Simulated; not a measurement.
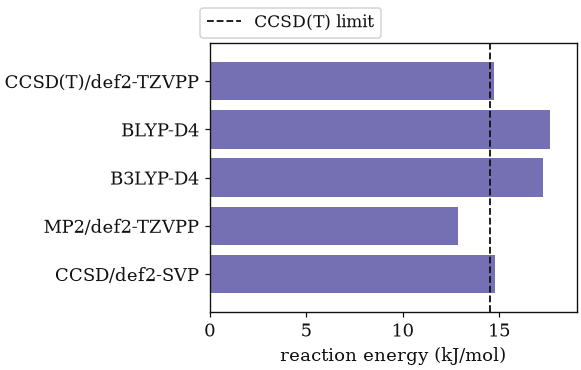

Electronic reaction energy of BSiH₄O₂F (OB(F)O[SiH3]) + H₂O (O) → BSiH₅O₃ (OB(O)O[SiH3]) + HF (F) (SMILES in brackets) at several levels (functionals in def2-TZVPP unless a basis is named), isolated molecules at PBE0-D4 triple-zeta geometries, minima by their frequencies, no zero-point or thermal terms. The line is frozen-core CCSD(T) at the basis limit (MP2 extrapolated from triple and quadruple zeta, plus CCSD(T) less MP2 in a smaller set). The distance of CCSD(T)/def2-TZVPP, MP2/def2-TZVPP and CCSD/def2-SVP to the limit includes basis error.

### Which level comes closest to the line (CCSD(T) limit), and which misses most?

Closest CCSD(T)/def2-TZVPP (14.7 kJ/mol), against 14.5 kJ/mol; farthest BLYP-D4 (17.6 kJ/mol).

### What do zero-point energy and temperature add?

Zero-point change 0.8 kJ/mol; at 298.15 K and 1 bar the CCSD(T) limit plus thermal terms gives an enthalpy of reaction of 14.7 and a free energy of 18.8 kJ/mol (harmonic PBE0-D4 modes, ideal gas).

Note: one conformer of each flexible molecule.
